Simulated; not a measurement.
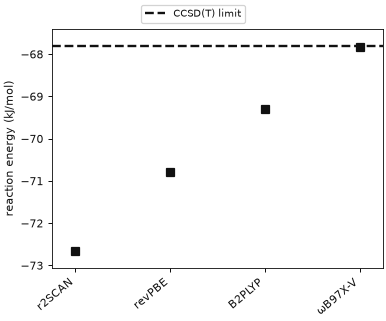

Electronic reaction energy of C₂H₈BN (CB(C)N) + H₂S (S) → CH₆BNS (CB(N)S) + CH₄ (C) (SMILES in brackets) at several levels (functionals in def2-TZVPP unless a basis is named), isolated molecules at PBE0-D4 triple-zeta geometries, minima by their frequencies, no zero-point or thermal terms. The line is frozen-core CCSD(T) at the basis limit (MP2 extrapolated from triple and quadruple zeta, plus CCSD(T) less MP2 in a smaller set). B2PLYP holds a correlation term that converges slowly with the basis, so part of the distance to the limit is basis error. No dispersion term is added to r2SCAN, revPBE and B2PLYP.

Question: What range do the values span, the line included?

Answer: From −72.7 kJ/mol (r2SCAN) to −67.8 kJ/mol (CCSD(T) limit).

Question: What do zero-point energy and temperature add?

Answer: Zero-point change 6.9 kJ/mol; at 298.15 K and 1 bar the CCSD(T) limit plus thermal terms gives an enthalpy of reaction of −61.3 and a free energy of −58.5 kJ/mol (harmonic PBE0-D4 modes, ideal gas).
